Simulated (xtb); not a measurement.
# Run report: C₃H₁₀AgCl₂N₂, frequency calculation (part 1 of 2)

- system: C₃H₁₀AgCl₂N₂ (Ag(tn)Cl2), multiplicity 2, SMILES [Cl][Ag]1([Cl])<-[NH2]CCC[NH2]->1
- method: GFN2-xTB (xtb 6.7.1)

The geometry was optimised with GFN2-xTB.

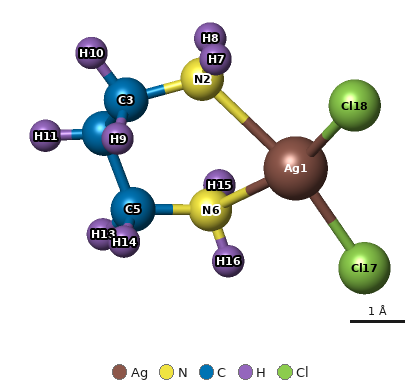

Figure 1. The input geometry (ball-and-stick view, seen at a tilt; atoms are numbered from 1 in the order of the input). Sticks mark near contacts.

## Input file (coord)
```
$coord
     -2.895873005160     -2.891375456984     -0.988062201522  ag
      1.634745378630     -2.444946557302     -0.744627682148  n
      2.792618369711     -0.641939964535      1.005693346265  c
      2.088128470450      2.086937942992      0.371350080750  c
     -0.637536902665      2.785494102221      1.025856724014  c
     -2.449859845226      1.637957913042     -0.721629715211  n
      2.072046901130     -4.242510738830     -0.216751586495  h
      2.379996670399     -2.195616092419     -2.499767512177  h
      2.141532130732     -1.095946665977      2.911860088175  h
      4.864155044787     -0.809483082745      0.978273420196  h
      3.340336589672      3.333835931804      1.433281676484  h
      2.414975500966      2.425784734398     -1.639053954194  h
     -0.806535109990      4.857049674558      1.012817613754  h
     -1.080356425449      2.121765595469      2.930266020628  h
     -2.211792148046      2.395719191756     -2.472990092992  h
     -4.244608334828      2.069646948951     -0.179656262668  h
     -7.237575468272     -2.161260871473     -1.074725041597  cl
     -2.164397816840     -7.231112604925     -1.132153818525  cl
$end
```

## File detailed.inp
```
$hess
   step=0.0002
$end
```

Run on 1 thread of Intel Xeon @ 2.70GHz, 189 GiB of memory available, shared host.

Run as:
```bash
xtb --chrg 0 --uhf 1 --input detailed.inp --hess --gfn 2 -P 1 -- coord | tee out.txt
```

## Log
```
* xtb version 6.7.1
   ID    Z sym.   atoms
    1   47 ag     1
    2    7 n      2, 6
    3    6 c      3-5
    4    1 h      7-16
    5   17 cl     17, 18

           -------------------------------------------------
          |                Calculation Setup                |
           -------------------------------------------------

          program call               : xtb --chrg 0 --uhf 1 --input detailed.inp --hess --gfn 2 -P 1 -- coord
          coordinate file            : coord
          omp threads                :                     1

molecular fragmentation (1/2 indicates fragments):
111111111111111112
# atoms in fragment 1/2:    17     1
 fragment masses (1/2) :      217.45       35.45
CMA distance (Bohr)    :   5.695
constraining FC (au)   :  0.0500

           -------------------------------------------------
          |                 G F N 2 - x T B                 |
           -------------------------------------------------

      * Hamiltonian:
        H0-scaling (s, p, d)           1.850000    2.230000    2.230000
        zeta-weighting                 0.500000
      * Dispersion:
        s8                             2.700000
        a1                             0.520000
        a2                             5.000000
        s9                             5.000000
      * Repulsion:
        kExp                           1.500000    1.000000
        rExp                           1.000000
      * Coulomb:
        alpha                          2.000000
        third order                    shell-resolved
        anisotropic                    true
        a3                             3.000000
        a5                             4.000000
        cn-shift                       1.200000
        cn-exp                         4.000000
        max-rad                        5.000000

          ...................................................
          :                      SETUP                      :
          :.................................................:
          :  # basis functions                  60          :
          :  # atomic orbitals                  57          :
          :  # shells                           29          :
          :  # electrons                        57          :
          :  max. iterations                   250          :
          :  Hamiltonian                  GFN2-xTB          :
          :  restarted?                      false          :
          :  GBSA solvation                  false          :
          :  PC potential                    false          :
          :  electronic temp.          300.0000000     K    :
          :  accuracy                    1.0000000          :
          :  -> integral cutoff          0.2500000E+02      :
          :  -> integral neglect         0.1000000E-07      :
          :  -> SCF convergence          0.1000000E-05 Eh   :
          :  -> wf. convergence          0.1000000E-03 e    :
          :  Broyden damping             0.4000000          :
          :  net charge                          0          :
          :  unpaired electrons                  1          :
          ...................................................

 iter      E             dE          RMSdq      gap      omega  full diag
   1    -30.2912975 -0.302913E+02  0.706E+00    5.47       0.0  T
   2    -30.6139372 -0.322640E+00  0.279E+00    6.48       1.0  T
   3    -30.6293796 -0.154424E-01  0.173E+00    6.78       1.0  T
   4    -30.6284128  0.966808E-03  0.602E-01    6.92       1.0  T
   5    -30.6308519 -0.243915E-02  0.234E-01    6.87       1.0  T
   6    -30.6309492 -0.972486E-04  0.164E-01    6.87       1.0  T
   7    -30.6310228 -0.735587E-04  0.858E-02    6.88       1.0  T
   8    -30.6310508 -0.280893E-04  0.533E-02    6.89       1.0  T
   9    -30.6310589 -0.801872E-05  0.200E-02    6.89       1.2  T
  10    -30.6310604 -0.157715E-05  0.571E-03    6.89       4.1  T
  11    -30.6310605 -0.865947E-07  0.313E-03    6.89       7.5  T
  12    -30.6310606 -0.295182E-07  0.199E-03    6.89      11.9  T
  13    -30.6310606 -0.211851E-07  0.564E-04    6.89      41.8  T
  14    -30.6310606 -0.103493E-08  0.402E-04    6.89      58.6  T

   *** convergence criteria satisfied after 14 iterations ***

         #    Occupation            Energy/Eh            Energy/eV
      -------------------------------------------------------------
         1        2.0000           -1.0157079             -27.6388
       ...           ...                  ...                  ...
        23        2.0000           -0.4134760             -11.2513
        24        2.0000           -0.4050808             -11.0228
        25        2.0000           -0.3976151             -10.8197
        26        2.0000           -0.3913635             -10.6495
        27        2.0000           -0.3842423             -10.4558
        28        2.0000           -0.3829861             -10.4216
        29        1.0000           -0.3573201              -9.7232 (HOMO)
        30                         -0.1040790              -2.8321 (LUMO)
        31                         -0.0857470              -2.3333
        32                         -0.0151348              -0.4118
        33                          0.0273927               0.7454
        34                          0.0383353               1.0432
       ...                                ...                  ...
        57                          0.7696101              20.9422
      -------------------------------------------------------------
                  HL-Gap            0.2532411 Eh            6.8910 eV
             Fermi-level           -0.3003702 Eh           -8.1735 eV

 SCC (total)                   0 d,  0 h,  0 min,  0.038 sec
 SCC setup                      ...        0 min,  0.000 sec (  0.617%)
 Dispersion                     ...        0 min,  0.000 sec (  0.328%)
 classical contributions        ...        0 min,  0.000 sec (  0.119%)
 integral evaluation            ...        0 min,  0.006 sec ( 17.084%)
 iterations                     ...        0 min,  0.019 sec ( 49.340%)
 molecular gradient             ...        0 min,  0.012 sec ( 31.295%)
 printout                       ...        0 min,  0.000 sec (  1.049%)

         :::::::::::::::::::::::::::::::::::::::::::::::::::::
         ::                     SUMMARY                     ::
         :::::::::::::::::::::::::::::::::::::::::::::::::::::
         :: total energy             -30.411139260321 Eh    ::
         :: gradient norm              0.000022479911 Eh/a0 ::
         :: HOMO-LUMO gap              6.891042024458 eV    ::
         ::.................................................::
         :: SCC energy               -30.630954458901 Eh    ::
         :: -> isotropic ES            0.062559232365 Eh    ::
         :: -> anisotropic ES          0.000234645312 Eh    ::
         :: -> anisotropic XC          0.010945109993 Eh    ::
         :: -> dispersion             -0.015553806932 Eh    ::
         :: repulsion energy           0.219815198580 Eh    ::
         :: add. restraining           0.000000000000 Eh    ::
         :: total charge              -0.000000000000 e     ::
         :::::::::::::::::::::::::::::::::::::::::::::::::::::

           -------------------------------------------------
          |                Numerical Hessian                |
           -------------------------------------------------
step length          :   0.00020
SCC accuracy         :   0.30000
Hessian scale factor :   1.00000
frozen atoms in %    :   0.00000    0
RMS gradient         :   0.00002
estimated CPU  time      0.04 min

writing file <hessian>.

 projected vibrational frequencies (cm⁻¹)
eigval :       -0.00    -0.00    -0.00     0.00     0.00     0.00
eigval :       22.12    31.06    70.41    71.22    81.63   109.52
eigval :      113.21   176.45   249.57   256.30   266.74   332.20
eigval :      343.43   417.08   446.17   524.39   847.15   881.29
eigval :      900.38   976.04   996.59  1038.13  1051.98  1088.12
eigval :     1123.63  1146.80  1206.88  1256.98  1265.70  1276.10
eigval :     1342.12  1357.41  1364.31  1461.10  1469.61  1482.12
eigval :     1526.67  1531.43  2873.87  2875.29  2965.47  2971.04
eigval :     2981.43  2996.43  3351.98  3352.44  3362.11  3363.26
           -------------------------------------------------
          |                Property Printout                |
           -------------------------------------------------

    * Orbital Energies and Occupations

         #    Occupation            Energy/Eh            Energy/eV
      -------------------------------------------------------------
         1        2.0000           -1.0157087             -27.6388
       ...           ...                  ...                  ...
        17        2.0000           -0.4649844             -12.6529
        18        2.0000           -0.4372248             -11.8975
        19        2.0000           -0.4237158             -11.5299
        20        2.0000           -0.4156260             -11.3098
        21        2.0000           -0.4138301             -11.2609
        22        2.0000           -0.4137331             -11.2582
        23        2.0000           -0.4134766             -11.2513
        24        2.0000           -0.4050812             -11.0228
        25        2.0000           -0.3976157             -10.8197
        26        2.0000           -0.3913642             -10.6496
        27        2.0000           -0.3842431             -10.4558
        28        2.0000           -0.3829864             -10.4216
        29        1.0000           -0.3573200              -9.7232 (HOMO)
        30                         -0.1040774              -2.8321 (LUMO)
        31                         -0.0857457              -2.3333
        32                         -0.0151312              -0.4117
        33                          0.0273943               0.7454
        34                          0.0383382               1.0432
        35                          0.0640044               1.7416
        36                          0.0735436               2.0012
        37                          0.0752333               2.0472
        38                          0.0753837               2.0513
        39                          0.0757000               2.0599
        40                          0.0758234               2.0633
       ...                                ...                  ...
        57                          0.7696100              20.9422
      -------------------------------------------------------------
                  HL-Gap            0.2532425 Eh            6.8911 eV
             Fermi-level           -0.3003698 Eh           -8.1735 eV

     #   Z          covCN         q      C6AA      α(0)
     1  47 ag       2.594     0.322   247.801    32.554
     2   7 n        3.135    -0.269    26.953     7.711
     3   6 c        3.730     0.008    20.539     6.469
     4   6 c        3.801    -0.073    21.892     6.661
     5   6 c        3.730     0.008    20.539     6.469
     6   7 n        3.135    -0.269    26.954     7.711
     7   1 h        0.860     0.196     1.127     1.663
     8   1 h        0.860     0.177     1.233     1.739
     9   1 h        0.924     0.061     2.191     2.315
    10   1 h        0.923     0.038     2.480     2.463
    11   1 h        0.924     0.056     2.247     2.344
    12   1 h        0.924     0.055     2.261     2.351
    13   1 h        0.923     0.038     2.480     2.463
    14   1 h        0.924     0.061     2.190     2.314
    15   1 h        0.860     0.177     1.233     1.739
    16   1 h        0.860     0.196     1.127     1.663
    17  17 cl       0.790    -0.390   111.679    16.166
    18  17 cl       0.790    -0.389   111.677    16.166

 Mol. C6AA /au·bohr⁶  :       5485.205275
 Mol. C8AA /au·bohr⁸  :     203745.597597
 Mol. α(0) /au        :        120.962245

Wiberg/Mayer (AO) data.
largest (>0.10) Wiberg bond orders for each atom

 ---------------------------------------------------------------------------
     #   Z sym  total        # sym  WBO       # sym  WBO       # sym  WBO
```
